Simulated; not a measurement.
Run report: GeSi$_{2}$, single-point calculation

- system: GeSi$_{2}$ (P-3m1, 6 atoms in the cell)
- method: DFT, revPBE, plane waves, PAW, no spin polarisation

The structure was made by a generator, so it may or may not be a known phase. Figures and captions count atoms from 1; the log counts them from 0 in places.

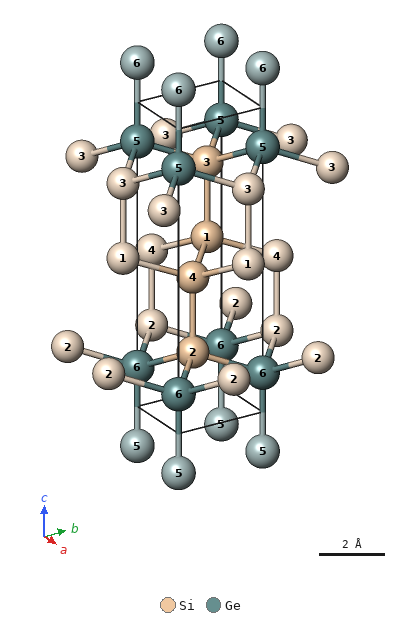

The structure as given in the input (ball-and-stick view of the cell of the calculation, seen slightly off an axis; neighbours outside the cell are drawn fainter; atoms are numbered from 1 in the order of the input). An atom can appear more than once, as a periodic image. Near neighbours in the periodic cell (some may lie outside the picture): Si has 4 Si at 2.37 to 2.39 Å; Si has 3 Ge at 2.41 Å and 1 Si at 2.37 Å; Ge has 1 Ge at 2.49 Å and 3 Si at 2.41 Å.

Input file:
```yaml
crystal:
  lattice:
    - [3.9300151997, 0.0, 0.0]
    - [-1.9650075999, 3.4034930002, 0.0]
    - [0.0, 0.0, 9.618446]
  atoms:
    - { symbol: Si, position: [0.3333333333, 0.6666666667, 0.53985] }
    - { symbol: Si, position: [0.6666666667, 0.3333333333, 0.214196] }
    - { symbol: Si, position: [0.3333333333, 0.6666666667, 0.785804] }
    - { symbol: Si, position: [0.6666666667, 0.3333333333, 0.46015] }
    - { symbol: Ge, position: [0.0, 0.0, 0.870714] }
    - { symbol: Ge, position: [0.0, 0.0, 0.129286] }
kpoints:
  mp_grid: { grid: [6, 6, 2] }
hamiltonian:
  xc: revpbe
scf:
  occupations: { method: gaussian, width: 0.02 }
output:
  forces: true
  eigenvalues: true
  stress: true
```

Hardware: 4 threads of Intel Xeon @ 2.50GHz (Skylake/Cascade Lake), 128 GiB of memory available, shared host.

Command:
```bash
dft run input.yaml --threads 4 --pin off --max-ram 8192MiB --backend cpu --events-out ev --progress --plain --runs-dir out
```

The program's output:
```
Engine: dft, x86_64-unknown-linux-gnu
Pseudopotentials: kind: paw
Pseudopotential: Si, paw, valence charge 4, recommended cutoff 420 eV (normal), Si.paw
Pseudopotential: Ge, paw, valence charge 14, recommended cutoff 420 eV (normal), Ge.paw
Functional definition: revPBE
  parameter kappa = 1.245
  parameter beta = 0.06672455060314922
  exchange = pbe_x(kappa = kappa, mu = beta*pi^2/3)
  correlation = pbe_c(beta = beta)
Crystal: 6 atoms, lattice volume = 128.654 Å³
Basis set: ecut = 420 eV, 2553 PW (Γ), exchange–correlation on 54×54×144 points (8 copies of the dense FFT grid, shifted against one another)
Bands: 28, of which v1, the nominal top of the filled ones, is band 22 counted from 1 (21 counted from 0)
Symmetry: 12 space group operations
Space group: P-3m1 (ITA 164), of the structure as read, at distance tolerance 5.0e-5 Å
k-points: 14 of 72
Non-local potential: Si, projectors of the file, l = 0: 2, l = 1: 2, l = 2: 2
Non-local potential: Ge, projectors of the file, l = 0: 2, l = 1: 2, l = 2: 3, l = 3: 1
PAW form: soft (Blöchl's): semilocal exchange-correlation on the pseudo side does not see the compensation charge
PAW frozen core: Si, regenerated for the run's functional, and the local potential with it (the file was generated under x = pbe(κ = 0.804, μ = 0.2195149727645171), c = pbe(β = 0.06672455060314922))
PAW frozen core: Ge, regenerated for the run's functional, and the local potential with it (the file was generated under x = pbe(κ = 0.804, μ = 0.2195149727645171), c = pbe(β = 0.06672455060314922))
PAW one-centre angular grid: Si, 110 points (default); XC on 64 Gauss nodes
PAW one-centre angular grid: Ge, 590 points (default); XC on 64 Gauss nodes
Initial density: superposition of atomic densities (neutral atoms: chi_scale 0, normalization atom), corrected by the library's trained network
Initial wavefunctions: pseudopotential atomic-orbital guess
Functional: x = revpbe(κ = 1.245, μ = 0.2195149727645171), c = pbe(β = 0.06672455060314922)
SCF iter   1: F=—  HF=-11150.119730 eV  |F-HF|=—  |Δ(HF+E_count)|=         —  Δρ=1.62e-3  dr2=3.75e-3  ethr=1.77e-3  ⟨swp⟩=7.1  Hψ=1896  notcnv=0
preconditioner: auto → Resta (q_TF=auto, 2.282 Å⁻¹)  ε∞=5.1  [insulator: Δε(μ)=0.751 eV  Ē_g=7.929 eV  σ=0.020 eV  W_gap=1.00  n_scr=36 (ndim 8)  ℏωp=16.0 eV  f_vac=0.000  D(μ)=0.00/eV (n_scr^D=0)  ε∞_Penn≈5.1]
SCF iter   2: F=—  HF=-11150.118548 eV  |F-HF|=—  |Δ(HF+E_count)|=   1.18e-3  Δρ=7.76e-4  dr2=1.20e-3  ethr=8.52e-6  ⟨swp⟩=2.0  Hψ=846  notcnv=0  defer=12
SCF iter   3: F=—  HF=-11150.118375 eV  |F-HF|=—  |Δ(HF+E_count)|=   1.73e-4  Δρ=3.61e-4  dr2=1.65e-4  ethr=2.73e-6  ⟨swp⟩=2.0  Hψ=679  notcnv=0  defer=4
automatic band count: iteration 3 solves 27 bands in place of 28: the levels show a gap, and the empty bands left out lie too high to hold charge; the band table lists the bands solved (type scf.n_extra_bands for more)
SCF iter   4: F=—  HF=-11150.118362 eV  |F-HF|=—  |Δ(HF+E_count)|=   1.29e-5  Δρ=9.55e-5  dr2=1.53e-5  ethr=3.75e-7  ⟨swp⟩=2.1  Hψ=540  notcnv=0  defer=4
SCF iter   5: F=—  HF=-11150.118328 eV  |F-HF|=—  |Δ(HF+E_count)|=   3.45e-5  Δρ=1.52e-5  dr2=3.27e-7  ethr=3.48e-8  ⟨swp⟩=2.0  Hψ=676  notcnv=0  defer=4
SCF iter   6: F=-11150.118328 eV  HF=-11150.118328 eV  |F-HF|=3.09e-8  |Δ(HF+E_count)|=   1.56e-7  Δρ=3.85e-6  dr2=2.82e-8  ethr=2.27e-10  ⟨swp⟩=7.6  Hψ=1710  notcnv=0
SCF 1 converged in 6 iterations: F = -11150.118328 eV  dr2 = 2.82e-8
  greatest PAW one-centre occupation: 0.998 electrons in one spin orbital (limit 2), on the Ge atom at site 5 (counted from 0), in its partial waves of l = 2
```

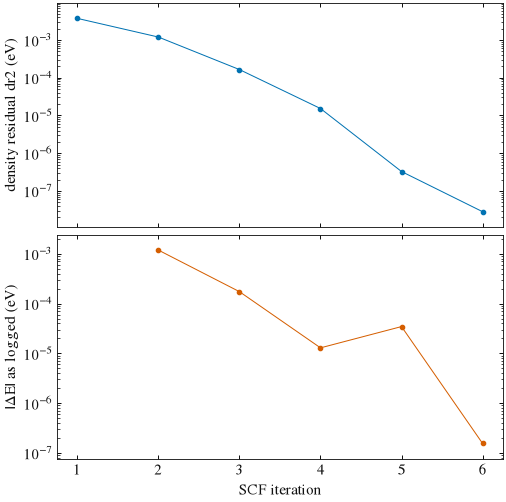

Convergence of the self-consistent field: density residual dr2 and size of the energy change against the SCF iteration. The residual falls at every step.

```
SCF converged after 6 iterations
Free energy (F): -11150.118328 eV
Harris-Foulkes:  -11150.118328 eV  (|F-HF|=3.09e-8)
Internal energy: -11150.118328 eV  (E = F + TS)
E sigma→0 (E₀):  -11150.118328 eV
Fermi energy:    7.255121 eV
--- Per-component energies (eV) ---
  E_band       = -307.385869
  E_kinetic    = 381.995712
  E_local      = -6461.003253  (includes V_loc(G=0)·N_el)
  E_nonlocal   = 938.562901
  E_hartree    = 2890.741479
  E_xc         = -371.182686
  E_vxc        = -314.277833  (∫ρ·V_xc dr)
  E_paw        = -6107.696374  (= ΣΔE_a)
  E_vpaw       = -634.144365  (= ΣTr[D̂ρ^β])
  E_aug_tail   = 0.000583  (compensation charges beyond the density's cutoff)
  E_ewald      = -2421.199733
  E_core_change = -0.336957  (= ΣΔE_core)
  E_smearing   = -0.000000  (= −TS)
  E_closure    = 0.000000  (closes the sum)
  Σ components = -11150.118328   (vs F -11150.118328, Δ=0.00e0)
--- Forces (eV/Å), atoms counted from 1 ---
  atom   1  Si     0.00000000    -0.00000000    -0.00818391
  atom   2  Si    -0.00000000     0.00000000     0.00461719
  atom   3  Si     0.00000000    -0.00000000    -0.00461719
  atom   4  Si    -0.00000000    -0.00000000     0.00818391
  atom   5  Ge     0.00000000    -0.00000000    -0.01613250
  atom   6  Ge    -0.00000000     0.00000000     0.01613250
  max |Σ_I F_I| component: 2.78e-17 eV/Å
--- Stress (GPa, compression-positive) ---
        1.287890      -0.000000       0.000000
        0.000000       1.287890       0.000000
        0.000000       0.000000       0.951348
  P = ⅓ Tr σ = 1.1757 GPa (11.757 kbar)
--- Band table (eV; the first three rows and the last of 14) ---
  k-point 0: bands = ["-17.5027", "-17.4210", "-17.4210", "-17.3849", "-17.3849", "-17.3700", "-17.3700", "-17.3379", "-17.3379", "-17.2997", "-5.2208", "-3.9871", "-3.7877", "1.2420", "1.5228", "5.6465", "5.6465", "5.9297", "5.9297", "6.8173", "6.8696", "6.8696", "8.0643", "8.1722", "8.8594", "9.3359", "9.3359"]
  k-point 1: bands = ["-17.5027", "-17.4210", "-17.4210", "-17.3849", "-17.3849", "-17.3700", "-17.3700", "-17.3379", "-17.3379", "-17.2997", "-4.9787", "-4.7481", "-3.0169", "-0.1626", "4.0580", "4.5253", "5.5444", "5.5444", "6.3165", "6.3165", "6.4823", "6.4823", "7.8784", "8.7043", "8.7531", "9.7881", "9.7881"]
  k-point 2: bands = ["-17.5016", "-17.4222", "-17.4212", "-17.3854", "-17.3827", "-17.3702", "-17.3679", "-17.3386", "-17.3380", "-17.2981", "-4.9156", "-3.6802", "-3.4985", "1.2272", "1.5184", "3.8472", "4.4888", "4.6181", "4.9730", "5.7607", "6.1955", "6.3612", "8.7773", "9.0573", "9.2485", "9.6403", "10.2183"]
  k-point 13: bands = ["-17.4977", "-17.4240", "-17.4240", "-17.3814", "-17.3814", "-17.3656", "-17.3656", "-17.3394", "-17.3394", "-17.2928", "-2.5267", "-1.8894", "-1.8894", "-0.7917", "0.0276", "0.0276", "2.7687", "2.9719", "2.9719", "4.0918", "4.0918", "4.2153", "9.8813", "10.1549", "10.1549", "10.2104", "10.6742"]
```

Summary:

```tsv
quantity	value
outcome	converged
space group (tolerance 0.01 Å)	P-3m1 (164)
electrons treated	44
free energy	−11150.1183 eV
Fermi energy	7.255 eV
gap on the k-point mesh	0.77 eV
pressure	1.18 GPa
largest force (length of the vector)	0.016 eV/Å
wall time	1.6 s (CPU time 5 s)
peak memory	0.49 GiB
```

Settings chosen away from the usual ones: hamiltonian.xc set to revpbe (from pbe); kpoints.mp_grid.grid set to [6, 6, 2] (from [12, 12, 4]); basis.ecutwfc removed. These settings are looser than, or depart from, a standard set-up, so the numbers are not reference values for this system. So coarse a mesh can miss the band edges, so the true gap of this method can be much smaller, or zero.
